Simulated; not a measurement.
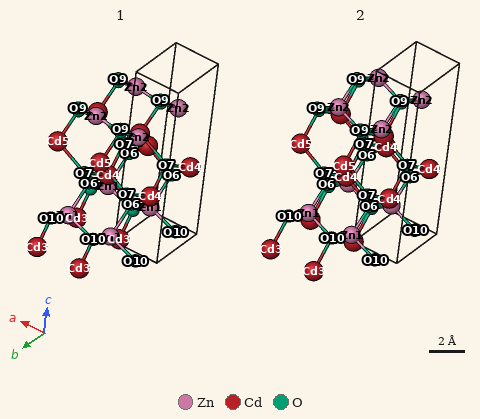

Two geometries of crystalline Zn$_{2}$Cd$_{3}$O$_{5}$ (a generated structure, set up in P1) (coarse preliminary run), drawn at one scale. One is the start of a relaxation, the other its converged end. Style: ball-and-stick. Shown: the cell of the calculation, repeated 2 × 2 × 1 with one cell outlined, from a free direction.

Level of theory: DFT PBE, scalar-relativistic, plane waves, PAW. (plane-wave cutoff 420 eV; k-point mesh 6 × 6 × 6; occupations gaussian; smearing width 0.2 eV; no spin polarisation; cell and atoms relaxed; force threshold 0.025 eV/Å; at most 60 steps)

**Which one is relaxed?**

Structure 2 is the relaxed one. Over 5 accepted moves (6 points after the start) the energy falls by 362 meV per atom. Largest force component: 5.5 eV/Å at the start, 0.011 eV/Å at the end. The pressure goes from 11.82 to 0.13 GPa. The SCF was repeated once at an unchanged geometry on a basis and grid sized afresh for the cell, which shifted the energy by 1.1 meV per atom at most. The largest move relative to the cell is that of a Zn atom, 0.56 Å along [0 −1 1]. Largest moves by element: Zn 0.56 Å, Cd 0.32 Å, O 0.19 Å. The volume changes by +2.0 %, with a 3.387 → 3.448 Å (+1.8 %), b 3.444 → 3.453 Å (+0.2 %), c 12.721 → 12.731 Å (+0.1 %), α 96.9° → 97.7°. Among the contacts that change: O–Zn 2.527 → 2.018 Å, O–Zn 1.629 → 2.017 Å, Cd–O 1.875 → 2.213 Å, Cd–O 2.491 → 2.213 Å. New near contacts form, among them: O–Zn (2.53 → 2.02 Å). Bond angles that change, for instance: Zn–O–Zn 151.0° → 117.4°, O–Zn–O 151.0° → 117.4°, Zn–O–Cd 88.3° → 108.9°. Within 0.06 Å the space group is P1 at the start and I-4m2 at the end; at a tighter tolerance it can be lower.

The PBE cell relaxation behind this (10 atoms in its input) took 4.5 min of wall time on 4 threads of Arm Neoverse V1, with a peak memory of 1.1 GiB. The command was `dft run input.yaml --threads 4 --pin off --max-ram 8192MiB --backend cpu --events-out ev --progress --plain --runs-dir out`. The host was shared with other jobs. The program was a development build.
